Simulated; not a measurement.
**CH5BrZn: density, localisation and related maps**

```yaml
atoms:
  - { symbol: Zn, position_ang: [0.3865, -0.4542, -0.0012] }
  - { symbol: Br, position_ang: [0.9513, 0.0655, 2.7015] }
  - { symbol: C, position_ang: [-0.8722, 0.5784, -1.0415] }
  - { symbol: H, position_ang: [1.4002, -0.9847, 1.5287] }
  - { symbol: H, position_ang: [1.4972, -1.5443, 0.5231] }
  - { symbol: H, position_ang: [-1.8555, 0.1049, -1.0105] }
  - { symbol: H, position_ang: [-0.5535, 0.6538, -2.0821] }
  - { symbol: H, position_ang: [-0.9539, 1.5805, -0.6181] }
```

A transition-state structure; geometry: PBE0-D4/def2-TZVP.

All numbers below come from an electronic-structure code, RKS PBE0-D4/def2-TZVPP.

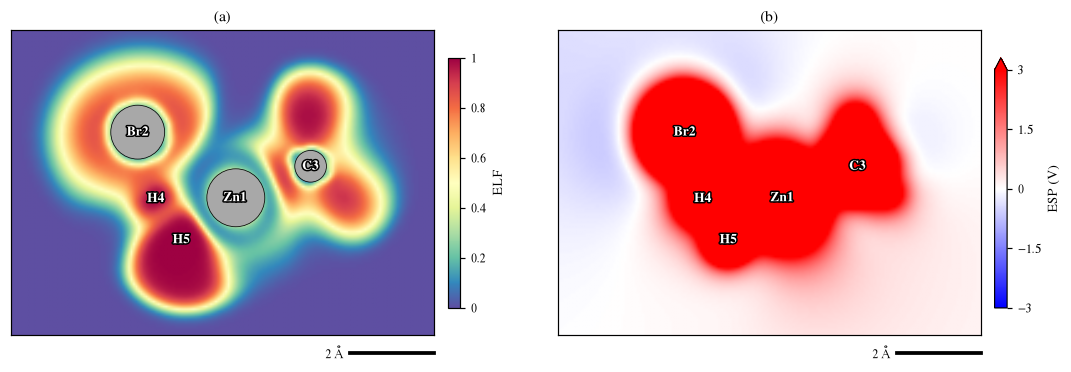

Figure 1. (a) electron localisation function; (b) electrostatic potential on the plane of atoms Br2, Zn1 and H4. Grey discs cover the atomic cores in the ELF map.

Q: What do the fields say about this system?

A:
- Atoms in the plane: Zn, Br, C and H.
- C–Zn (1.93 Å): the ELF peaks at about 0.90 in the valence shell of C, 0.7 Å from its nucleus, and is about 0.45 at the midpoint.
- Zn–Br (2.81 Å): the ELF peaks at about 0.75 in the valence shell of Br, 1.0 Å from its nucleus, and drops to about 0.10 between the two atoms.
- Br–H (1.64 Å): the ELF climbs to about 0.95 towards the hydrogen, as it does in any bond to H.
- Zn–H (1.64 Å): the ELF climbs to about 1 towards the hydrogen.
- The ELF also peaks beside Br2, away from the bonds: lone-pair regions.
- In this plane, outside the dense part of the molecule, the potential is most negative (−0.6 V) near Br2.

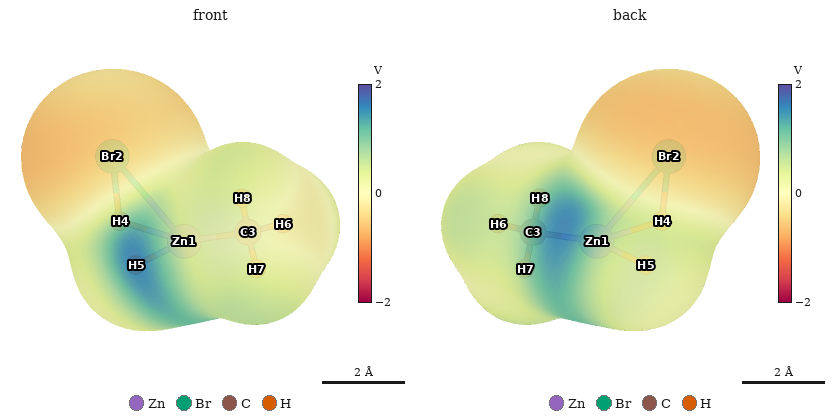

Figure 2. The electrostatic potential painted on the density surface at 0.001 e/bohr³, seen from the front and from behind; the colour scale runs from red (negative) to blue (positive).

Q: Where is the surface potential most negative and most positive?

A: The most negative region (about −0.6 V) lies over Br2, the most positive (about +1.6 V) over Zn1.

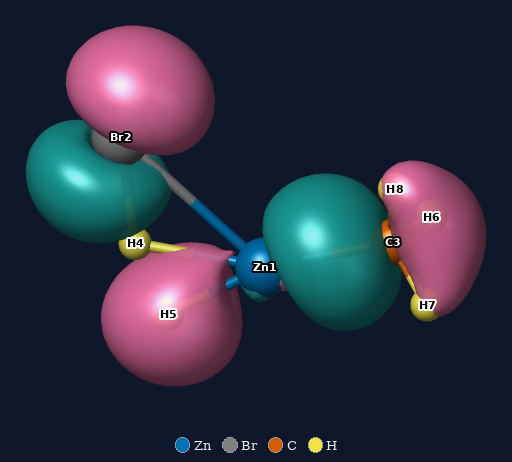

Figure 3. One frontier orbital at ±0.1 Å⁻³ᐟ² (teal and pink are the two phases), seen at a tilt.

Q: Which orbital is it: HOMO or LUMO?

A: The HOMO, at −7.92 eV. Its weight (Hirshfeld) is mainly on Br2 (about 35 %), C3 (about 20 %), H5 (about 15 %) and Zn1 (about 15 %).

The PBE0-D4/def2-TZVPP run behind this (8 atoms in its input) took 0.85 s (wall time) on 8 threads of Intel Xeon 6975P-C. Launch command: `dft run in.yaml --threads 8 --pin off --events-out ev --progress --plain --max-ram 19148MiB`. The host was shared, so the time is rough. The program was a development build.
